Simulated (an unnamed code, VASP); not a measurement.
# Cross-check of BiN between VASP and the unnamed code, part 2 of 3

One calculation is typed for both programs; each brings its own data sets and cutoff. How far apart do they land? The cell is invented: As first built, before any earlier steps moved the atoms: it takes the LuN structure with some of its atoms replaced by other elements, volume scaled by an estimate. It may not be a known or stable phase. The cell comes out of the VASP series on this material, whose earlier steps may have relaxed, scaled or displaced it; both programs get it as it stands.

VASP 6.6.1 and the unnamed code.

So far. Step 2 (VASP: band structure, LDA): The run ends at a pressure of -7.86 GPa.

### Step 5. The unnamed code: band structure, PBE, spin-orbit coupling

Level of this step: the unnamed code beside VASP: Kohn-Sham DFT, plane waves, PBE, spin-orbit coupling (unnamed code).

Levels along a path test the potential and the projectors away from the mesh points.

The cell comes out of the VASP series on this material, whose earlier steps may have relaxed, scaled or displaced it; both programs get it as it stands.

input.yaml

```yaml
crystal:
  lattice:
    - [0.0, 2.5735446719, 2.5735446719]
    - [2.5735446719, 0.0, 2.5735446719]
    - [2.5735446719, 2.5735446719, 0.0]
  atoms:
    - { symbol: Bi, position: [0.0, 0.0, 0.0] }
    - { symbol: "N", position: [0.5, 0.5, 0.5] }
hamiltonian:
  xc: pbe
  pseudopotentials: { kind: paw_fr }
magnetization:
  noncollinear: true
  spin_orbit: true
kpoints:
  mp_grid: { grid: [6, 6, 6] }
  band_path:
    path:
      - [0.0, 0.0, 0.0]
      - [0.16667, 0.0, 0.16667]
      - [0.33333, 0.0, 0.33333]
      - [0.5, 0.0, 0.5]
      - [0.5, 0.08333, 0.58333]
      - [0.5, 0.18333, 0.68333]
      - [0.5, 0.25, 0.75]
      - [0.45, 0.3, 0.75]
      - [0.40833, 0.34167, 0.75]
      - [0.35, 0.35, 0.7]
      - [0.225, 0.225, 0.45]
      - [0.2, 0.2, 0.4]
      - [0.075, 0.075, 0.15]
      - [0.03333, 0.03333, 0.03333]
      - [0.23333, 0.23333, 0.23333]
      - [0.4, 0.4, 0.4]
      - [0.51667, 0.46667, 0.51667]
      - [0.55833, 0.38333, 0.55833]
      - [0.60833, 0.28333, 0.60833]
      - [0.60833, 0.25, 0.64167]
      - [0.55833, 0.25, 0.69167]
      - [0.51667, 0.25, 0.73333]
      - [0.5, 0.3, 0.7]
      - [0.5, 0.38333, 0.61667]
      - [0.5, 0.45, 0.55]
      - [0.5, 0.48333, 0.51667]
      - [0.475, 0.475, 0.55]
      - [0.425, 0.425, 0.65]
      - [0.38333, 0.38333, 0.73333]
      - [0.59167, 0.18333, 0.59167]
      - [0.55, 0.1, 0.55]
      - [0.5, 0.0, 0.5]
    npoints: 1
scf:
  occupations: { method: gaussian, width: 0.02 }
  n_extra_bands: 14
output:
  forces: true
  stress: true
  eigenvalues: true
```

On the command line:

```console
$ dft run input.yaml --threads 2 --pin off --max-ram 4608MiB --backend cpu --events-out ev --progress --plain --runs-dir out
```

Numbers of over 12 decimals in the logs are rounded to 6 here.

What it wrote:

```text
[...]
non-collinear run that drives no moment, with spin-orbit: no starting moment large enough to seed its density (crystal.atoms[].spin), no starting occupations that ask for one, no magnetisation constraint and no magnetic field, so the semilocal B_xc is pinned to zero
Crystal: 2 atoms, lattice volume = 34.090 Å³
[...]
k-point 1: bands = [... 16 lower, 10.7343, 10.7343, 11.0570, 11.0570, 15.4042, 15.4042, 17.7093, 17.7093, ... 10 higher]
  k-point 2: bands = [... 16 lower, 10.9528, 10.9528, 11.5732, 11.5732, 13.7648, 13.7648, 15.4749, 15.4749, ... 10 higher]
  k-point 15: bands = [... 16 lower, 7.9647, 7.9647, 10.9434, 10.9434, 15.6700, 15.6700, 17.2059, 17.2059, ... 10 higher]
[key lines of the parts left out:]
SCF converged after 7 iterations
Magnetization: |M| = 0.0000 μB,  M = (+0.0000, +0.0000, +0.0000) μB
Free energy (F): -12820.599618 eV
Fermi energy:    12.663157 eV
P = ⅓ Tr σ = 0.3470 GPa (3.470 kbar)
```

It took 3.5 s on 2 threads of Arm Neoverse V2, shared host; peak memory 0.38 GiB.

### Step 6. VASP: band structure, PBE, spin-orbit coupling

The same cell, functional, mesh and smearing now go to VASP, with its own data sets and cutoff.

INCAR

```
SYSTEM = BiN
PREC = Accurate
ENCUT = 520
EDIFF = 1E-06
NELM = 100
ISMEAR = 0
SIGMA = 0.02
LREAL = .FALSE.
ALGO = Normal
GGA = PE
LNONCOLLINEAR = .TRUE.
MAGMOM = 0 0 0 0 0 0
NBANDS = 32
GGA_COMPAT = .FALSE.
LASPH = .TRUE.
LSORBIT = .TRUE.
LORBIT = 11
LWAVE = .FALSE.
LCHARG = .FALSE.
KPAR = 4
```

POSCAR

```
BiN
1.0
    0.0000000000      2.5735446719      2.5735446719
    2.5735446719      0.0000000000      2.5735446719
    2.5735446719      2.5735446719      0.0000000000
Bi N
1 1
Direct
    0.0000000000      0.0000000000      0.0000000000
    0.5000000000      0.5000000000      0.5000000000
```

KPOINTS

```
Automatic mesh
0
Gamma
6 6 6
0 0 0
```

KPOINTS_OPT

```
Line mode
16
Line-mode
Reciprocal
  0.00000000   0.00000000   0.00000000 GAMMA
  0.50000000   0.00000000   0.50000000 X

  0.50000000   0.00000000   0.50000000 X
  0.50000000   0.25000000   0.75000000 W

  0.50000000   0.25000000   0.75000000 W
  0.37500000   0.37500000   0.75000000 K

  0.37500000   0.37500000   0.75000000 K
  0.00000000   0.00000000   0.00000000 GAMMA

  0.00000000   0.00000000   0.00000000 GAMMA
  0.50000000   0.50000000   0.50000000 L

  0.50000000   0.50000000   0.50000000 L
  0.62500000   0.25000000   0.62500000 U

  0.62500000   0.25000000   0.62500000 U
  0.50000000   0.25000000   0.75000000 W

  0.50000000   0.25000000   0.75000000 W
  0.50000000   0.50000000   0.50000000 L

  0.50000000   0.50000000   0.50000000 L
  0.37500000   0.37500000   0.75000000 K

  0.62500000   0.25000000   0.62500000 U
  0.50000000   0.00000000   0.50000000 X
```

The projector-augmented-wave data sets are Bi_d and N (PBE family, release 64).

On the command line:

```console
$ mpirun -np 4 vasp_ncl
```

What it wrote:

```text
[banner, memory and clock lines left out]
running    4 mpi-ranks, on    1 nodes
[...]
LDA part: xc-table for (Slater+PW92), standard interpolation
 POSCAR, INCAR and KPOINTS ok, starting setup
[...]
entering main loop
       N       E                     dE             d eps       ncg     rms          rms(c)
DAV:   1     0.228755230004E+03    0.22876E+03   -0.99783E+03  1032   0.157E+03
DAV:   2     0.138698078498E+02   -0.21489E+03   -0.20553E+03  1064   0.468E+02
DAV:   3    -0.120273928933E+02   -0.25897E+02   -0.25222E+02  1256   0.158E+02
DAV:   4    -0.131555169992E+02   -0.11281E+01   -0.11257E+01  1224   0.341E+01
[...]
DAV:  11    -0.113336407544E+02    0.10195E-03   -0.61915E-04  1368   0.176E-01    0.208E-02
DAV:  12    -0.113336400155E+02    0.73894E-06   -0.73286E-05  1288   0.528E-02    0.731E-03
DAV:  13    -0.113336407205E+02   -0.70502E-06   -0.33794E-06  1128   0.171E-02
   1 F= -.11333641E+02 E0= -.11333641E+02  d E =-.377294E-11  mag=    -0.0000    -0.0000    -0.0000
 Start KPOINTS_OPT (optional k-point list driver)
k-point batch [1-16\160]
       N       E                     dE             ncg
DAV:   1     0.194333981165E+04   -0.33365E+04     1032
DAV:   2    -0.149643686061E+04   -0.34398E+04     1048
DAV:   3    -0.192459738772E+04   -0.42816E+03     1264
DAV:   4    -0.194180961530E+04   -0.17212E+02     1232
DAV:   5    -0.194249292056E+04   -0.68331E+00     1584
DAV:   6    -0.194250174023E+04   -0.88197E-02     1296
DAV:   7    -0.194250199678E+04   -0.25655E-03     1600
DAV:   8    -0.194250199983E+04   -0.30446E-05     1264
DAV:   9    -0.194250199990E+04   -0.73590E-07      872
[...]
k-point batch [145-160\160]
       N       E                     dE             ncg
DAV:   1     0.170211877358E+04   -0.10875E+05     1032
DAV:   2    -0.165960298296E+04   -0.33617E+04     1040
DAV:   3    -0.203954661025E+04   -0.37994E+03     1192
DAV:   4    -0.205482899063E+04   -0.15282E+02     1288
DAV:   5    -0.205544935344E+04   -0.62036E+00     1600
DAV:   6    -0.205545687624E+04   -0.75228E-02     1296
DAV:   7    -0.205545725595E+04   -0.37971E-03     1616
DAV:   8    -0.205545725912E+04   -0.31682E-05     1272
DAV:   9    -0.205545725919E+04   -0.77165E-07      888
```

Parts of OUTCAR (step 6):

```text
  Total        0.0468425      0.0468425      0.0468425      0.0000000      0.0000000      0.0000000
  in kB        2.2015357      2.2015357      2.2015357      0.0000000      0.0000000      0.0000000
  external PRESSURE =       2.2015357 kB  Pullay stress =       0.0000000 kB

 POSITION                                       TOTAL-FORCE (eV/Angst)
 -----------------------------------------------------------------------------------
      0.00000      0.00000      0.00000         0.000000     -0.000000      0.000000
      2.57354      2.57354      2.57354        -0.000000      0.000000     -0.000000
 -----------------------------------------------------------------------------------
    total drift:                                0.000000      0.000000      0.000000

  FREE ENERGIE OF THE ION-ELECTRON SYSTEM (eV)
  ---------------------------------------------------
  free  energy   TOTEN  =       -11.3336407205 eV

  energy  without entropy=      -11.3336407205  energy(sigma->0) =      -11.33364072

 magnetization (x)
# of ion       s       p       d       tot
------------------------------------------
    1       -0.000   0.000   0.000  -0.000
    2        0.000   0.000   0.000   0.000
--------------------------------------------------
tot         -0.000   0.000   0.000  -0.000

 magnetization (y)
# of ion       s       p       d       tot
------------------------------------------
    1        0.000   0.000  -0.000   0.000
    2        0.000  -0.000   0.000  -0.000
--------------------------------------------------
tot          0.000  -0.000  -0.000  -0.000

 magnetization (z)
# of ion       s       p       d       tot
------------------------------------------
    1        0.000   0.000   0.000   0.000
    2       -0.000   0.000   0.000   0.000
--------------------------------------------------
tot         -0.000   0.000   0.000   0.000

[... 1 part as in an earlier step ...]

[... 2 further parts left out ...]
[key lines of the parts left out:]
E-fermi :   8.1785
```

The run ends at a pressure of 0.22 GPa.

### Step 7. Side by side

What differs besides the data sets and the points named for the pairs above, as far as they apply: spin-orbit coupling enters by fully relativistic files in the unnamed code and inside the spheres in VASP. Total energies have different zeros and are not compared.

Both answers:

```
                     quantity  unnamed  VASP  difference
               pressure (GPa)    0.35   0.22       +0.13
gap over the path points (eV)   0.324  0.297      +0.028
```

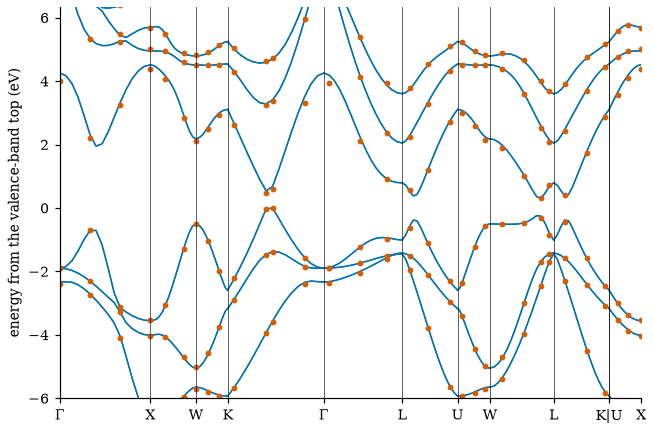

Bands from VASP (lines) and levels from the unnamed code (dots). Dots without a line are higher empty bands that the VASP plot leaves out.

Levels at points of the path, from each program's valence-band top (eV; 8 filled, then empty):

| k (reciprocal lattice) | unnamed code | VASP |
| --- | --- | --- |
| 0.000 0.000 0.000 | -7.09 -7.09 -2.39 -2.39 -1.90 -1.90 -1.90 -1.90 4.01 4.01 7.52 7.52 7.52 7.52 | -7.14 -7.14 -2.33 -2.33 -1.90 -1.90 -1.90 -1.90 4.25 4.25 7.47 7.47 7.47 7.47 |
| 0.167 0.000 0.167 | -7.97 -7.97 -2.76 -2.76 -2.30 -2.30 -0.71 -0.71 2.20 2.20 5.33 5.33 6.53 6.53 | -8.02 -8.02 -2.71 -2.71 -2.30 -2.30 -0.71 -0.71 2.31 2.31 5.35 5.35 6.49 6.49 |
| 0.333 0.000 0.333 | -8.80 -8.80 -4.10 -4.10 -3.27 -3.27 -3.13 -3.13 3.24 3.24 5.22 5.22 5.49 5.49 | -8.87 -8.87 -4.05 -4.05 -3.29 -3.29 -3.14 -3.14 3.33 3.33 5.27 5.27 5.44 5.44 |
| 0.500 0.000 0.500 | -8.55 -8.55 -6.59 -6.59 -4.04 -4.04 -3.54 -3.54 4.40 4.40 5.00 5.00 5.69 5.69 | -8.64 -8.64 -6.58 -6.58 -4.01 -4.01 -3.55 -3.55 4.51 4.51 4.95 4.95 5.70 5.70 |
| 0.500 0.083 0.583 | -8.90 -8.90 -6.44 -6.44 -4.08 -4.08 -3.06 -3.06 4.06 4.06 4.94 4.94 5.50 5.50 | -8.99 -8.99 -6.43 -6.43 -4.07 -4.07 -3.06 -3.06 4.16 4.16 4.92 4.92 5.49 5.49 |
| 0.500 0.183 0.683 | -9.56 -9.56 -5.96 -5.96 -4.71 -4.71 -1.29 -1.29 2.85 2.85 4.60 4.60 4.88 4.88 | -9.65 -9.65 -5.94 -5.94 -4.71 -4.71 -1.29 -1.29 2.94 2.94 4.58 4.58 4.86 4.86 |
| 0.500 0.250 0.750 | -9.72 -9.72 -5.69 -5.69 -5.02 -5.02 -0.50 -0.50 2.10 2.10 4.51 4.51 4.81 4.81 | -9.82 -9.82 -5.65 -5.65 -5.05 -5.05 -0.50 -0.50 2.18 2.18 4.51 4.51 4.79 4.79 |
| 0.450 0.300 0.750 | -9.74 -9.74 -5.80 -5.80 -4.58 -4.58 -1.05 -1.05 2.49 2.49 4.50 4.50 4.91 4.91 | -9.83 -9.83 -5.77 -5.77 -4.59 -4.59 -1.05 -1.05 2.57 2.57 4.50 4.50 4.90 4.90 |
| 0.408 0.342 0.750 | -9.77 -9.77 -5.91 -5.91 -3.75 -3.75 -1.98 -1.98 2.92 2.92 4.51 4.51 5.14 5.14 | -9.86 -9.86 -5.90 -5.90 -3.75 -3.75 -1.98 -1.98 2.99 2.99 4.53 4.53 5.12 5.12 |
| 0.350 0.350 0.700 | -10.04 -10.04 -5.68 -5.68 -2.89 -2.89 -2.22 -2.22 2.60 2.60 4.28 4.28 5.03 5.03 | -10.13 -10.13 -5.66 -5.66 -2.88 -2.88 -2.23 -2.23 2.67 2.67 4.31 4.31 5.01 5.01 |

Among the levels compared (up to four filled and three empty ones at each point), filled levels agree within 97 meV and empty ones within 247 meV. The unnamed code's pressure holds a Pulay correction of 0.28 GPa; VASP's holds none.

### Step 8. VASP: band structure, r2SCAN, spin-orbit coupling

The same path points are solved in both programs, so levels can be compared one by one.

Changes to INCAR since step 6:

```diff
@@ -9,3 +9,4 @@
 ALGO = Normal
-GGA = PE
+METAGGA = R2SCAN
+LASPH = .TRUE.
 LNONCOLLINEAR = .TRUE.
@@ -14,3 +15,2 @@
 GGA_COMPAT = .FALSE.
-LASPH = .TRUE.
 LSORBIT = .TRUE.
```

POSCAR is that of step 6.

KPOINTS is that of step 6.

KPOINTS_OPT is that of step 6.

On the command line:

```console
$ mpirun -np 4 vasp_ncl
```

What it wrote:

```text
[banner, memory and clock lines left out]
running    4 mpi-ranks, on    1 nodes
[...]
[... a notice as in an earlier step ...]

 LDA part: xc-table for (None), standard interpolation
 POSCAR, INCAR and KPOINTS ok, starting setup
[...]
entering main loop
       N       E                     dE             d eps       ncg     rms          rms(c)
DAV:   1     0.174335952239E+03    0.17434E+03   -0.10189E+04  1032   0.161E+03
DAV:   2    -0.460351899772E+02   -0.22037E+03   -0.21082E+03  1056   0.476E+02
DAV:   3    -0.725705447038E+02   -0.26535E+02   -0.25850E+02  1264   0.162E+02
DAV:   4    -0.737543187231E+02   -0.11838E+01   -0.11816E+01  1208   0.353E+01
[...]
DAV:  12    -0.666784621089E+02    0.64237E-04   -0.12669E-04  1416   0.177E-01    0.259E-02
DAV:  13    -0.666784623329E+02   -0.22407E-06   -0.46323E-05  1424   0.948E-02    0.335E-03
DAV:  14    -0.666784631614E+02   -0.82850E-06   -0.20123E-06  1120   0.162E-02
   1 F= -.66678463E+02 E0= -.66678463E+02  d E =-.264381E-13  mag=    -0.0000     0.0000    -0.0000
 Start KPOINTS_OPT (optional k-point list driver)
k-point batch [1-16\160]
       N       E                     dE             ncg
DAV:   1     0.187892818333E+04   -0.34009E+04     1032
DAV:   2    -0.168580025774E+04   -0.35647E+04     1040
DAV:   3    -0.212677017194E+04   -0.44097E+03     1224
DAV:   4    -0.214553654457E+04   -0.18766E+02     1264
DAV:   5    -0.214630725679E+04   -0.77071E+00     1600
DAV:   6    -0.214631761152E+04   -0.10355E-01     1296
DAV:   7    -0.214631804984E+04   -0.43832E-03     1608
DAV:   8    -0.214631805434E+04   -0.44963E-05     1296
DAV:   9    -0.214631805444E+04   -0.10737E-06      880
[...]
k-point batch [145-160\160]
       N       E                     dE             ncg
DAV:   1     0.163193708140E+04   -0.10945E+05     1032
DAV:   2    -0.185210087153E+04   -0.34840E+04     1040
DAV:   3    -0.224550690233E+04   -0.39341E+03     1192
DAV:   4    -0.226146580658E+04   -0.15959E+02     1288
DAV:   5    -0.226214591122E+04   -0.68010E+00     1600
DAV:   6    -0.226215403611E+04   -0.81249E-02     1336
DAV:   7    -0.226215430355E+04   -0.26744E-03     1600
DAV:   8    -0.226215430708E+04   -0.35304E-05     1312
DAV:   9    -0.226215430717E+04   -0.81536E-07      880
```

OUTCAR, selected parts (step 8):

```text
  Total       -0.4633869     -0.4633869     -0.4633869     -0.0000000      0.0000000      0.0000000
  in kB      -21.7785642    -21.7785642    -21.7785642     -0.0000000      0.0000000      0.0000000
  external PRESSURE =     -21.7785642 kB  Pullay stress =       0.0000000 kB

  FREE ENERGIE OF THE ION-ELECTRON SYSTEM (eV)
  ---------------------------------------------------
  free  energy   TOTEN  =       -66.6784631614 eV

  energy  without entropy=      -66.6784631614  energy(sigma->0) =      -66.67846316

 magnetization (x)
# of ion       s       p       d       tot
------------------------------------------
    1        0.000   0.000  -0.000   0.000
    2        0.000   0.000   0.000   0.000
--------------------------------------------------
tot          0.000   0.000  -0.000   0.000

 magnetization (y)
# of ion       s       p       d       tot
------------------------------------------
    1        0.000   0.000   0.000   0.000
    2        0.000   0.000   0.000   0.000
--------------------------------------------------
tot          0.000   0.000   0.000   0.000

 magnetization (z)
# of ion       s       p       d       tot
------------------------------------------
    1        0.000   0.000  -0.000  -0.000
    2        0.000  -0.000   0.000  -0.000
--------------------------------------------------
tot          0.000   0.000  -0.000  -0.000

[... 3 parts as in an earlier step ...]

[... 1 further part left out ...]
[key lines of the parts left out:]
E-fermi :   8.1757
```

The run ends at a pressure of -2.18 GPa.

(Part 2 of 3 ends here.)

[Lines on the potential files, build, host, timing and source positions are cut from VASP's logs without a mark.]

[Logs are printed without paths, hosts, clocks, repeated set-up lines and the standing remarks that a program may print on its own settings, such as how far it seeks lower states.]

[Hosts, paths, dates, database ids (printed as entryN), source tags and the programs' standing remarks are cut or masked in the printed files.]
